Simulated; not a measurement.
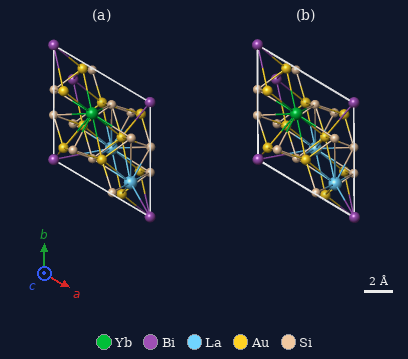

The structure of a crystal of La₂YbSi₁₀Bi₂Au₁₀ (a generated structure, set up in P1) before (left) and after (right) a relaxation, at one scale.

Style: ball-and-stick. Shown: the cell of the calculation, along the c axis.

Level of theory: DFT PBE, scalar-relativistic, plane waves, PAW.

Input
```yaml
crystal:
  lattice:
    - [-6.5830762744, 2.1943587581, -5.1250529835]
    - [-2.1943587581, -6.5830762744, 5.1250529835]
    - [2.1943587581, 6.5830762744, 5.1250529835]
  atoms:
    - { symbol: Yb, position: [0.3976963918, 0.603018995, 0.8060848309], spin: 1.0 }
    - { symbol: Bi, position: [-0.0010634773, 0.0005311582, -0.003967192] }
    - { symbol: La, position: [0.7957945954, 0.199543473, 0.5981006552] }
    - { symbol: La, position: [0.5991118557, 0.4002734472, 0.1983508547] }
    - { symbol: Bi, position: [0.1990941846, 0.800807746, 0.4017015889] }
    - { symbol: Au, position: [0.7038309462, 0.5486611415, 0.6525874542] }
    - { symbol: Au, position: [0.2992162647, 0.9456011606, 0.8486230561] }
    - { symbol: Au, position: [0.1006349472, 0.1538176012, 0.4552984788] }
    - { symbol: Au, position: [0.8928339798, 0.3504448086, 0.048339651] }
    - { symbol: Au, position: [0.4996308598, 0.7481138236, 0.2518633417] }
    - { symbol: Au, position: [0.3013506133, 0.4498681202, 0.3483182836] }
    - { symbol: Au, position: [0.9028785762, 0.8522205404, 0.5495819663] }
    - { symbol: Au, position: [0.7038182328, 0.0530252745, 0.1530292526] }
    - { symbol: Au, position: [0.4986406954, 0.250122856, 0.7488052672] }
    - { symbol: Au, position: [0.101026315, 0.6499304248, 0.9485320143] }
    - { symbol: Si, position: [0.6001965855, 0.7809841312, 0.5868301786] }
    - { symbol: Si, position: [0.1996167619, 0.1832808007, 0.7880338156] }
    - { symbol: Si, position: [0.9988400682, 0.3888776833, 0.3891103808] }
    - { symbol: Si, position: [0.8030349764, 0.5902705005, 0.9847039451] }
    - { symbol: Si, position: [0.3981499184, 0.9821334934, 0.187022431] }
    - { symbol: Si, position: [0.4008326222, 0.2108230528, 0.4114421056] }
    - { symbol: Si, position: [1.0046070823, 0.6136810099, 0.6151678804] }
    - { symbol: Si, position: [0.8011938755, 0.8104834249, 0.2103819618] }
    - { symbol: Si, position: [0.6065758434, 0.0166689939, 0.8186176633] }
    - { symbol: Si, position: [0.2013232283, 0.4150919644, 0.0179261542] }
basis:
  ecutwfc: 420
kpoints:
  mp_grid: { grid: [4, 4, 4] }
hamiltonian:
  xc: pbe
scf:
  occupations: { method: gaussian, width: 0.05 }
  lower_state_search: "off"
output:
  forces: true
  stress: true
  eigenvalues: true
  populations: true
  hubbard: { sites: [{ species: Yb, l: f }] }
  write_density: true
  write_potential: true
  elf: true
  volumetric_format: npy
magnetization:
  spin_polarized: true
relax:
  adjacent_minimum: "off"
  f_tol: 0.03
  max_steps: 45
  cell: { stress_tol: 0.2 }
checkpoint:
  read: start.run
  write: ck
  compress: false
  write_wavefunctions: false
  write_every: 100000
```

Command:
```bash
dft run input.yaml --threads 8 --pin off --max-ram 14336MiB --backend cpu --events-out ev --progress --plain --runs-dir out
```

What changed between the two?

Answer. The run was cut off at its time limit before the relaxation converged, so the last structure is only a point on the way. La3 moves most relative to the cell: 0.090 Å along [2 −1 2]. Largest moves by element: La 0.090 Å, Yb 0.072 Å, Au 0.054 Å, Si 0.040 Å, Bi 0.030 Å. The volume changes by −0.1 %, with a 8.627 → 8.642 Å (+0.2 %), b 8.627 → 8.625 Å (0.0 %), c 8.627 → 8.624 Å (0.0 %), α 107.1° → 106.8°, γ 110.7° → 111.3°. Among the contacts that change: La3–Au6 3.322 → 3.452 Å, Yb1–Au6 3.453 → 3.354 Å, La3–Si21 3.266 → 3.352 Å, La3–Si16 3.357 → 3.275 Å. The energy falls by 0.134 eV per cell of the calculation in 1 geometry step. The largest force component goes from 0.66 to 0.25 eV/Å. The pressure goes from 0.20 to 0.18 GPa. The program noted that the starting moments weren't kept.

Limits of the set-up: 4f states are treated without a Hubbard U.

Timing: the PBE cell relaxation behind this (25 atoms in its input) was stopped at its time limit after 12 min of wall time on 8 threads of Arm Neoverse V1, with a peak memory of 6.7 GiB. The host was shared, so the time is rough. The program was a development build.
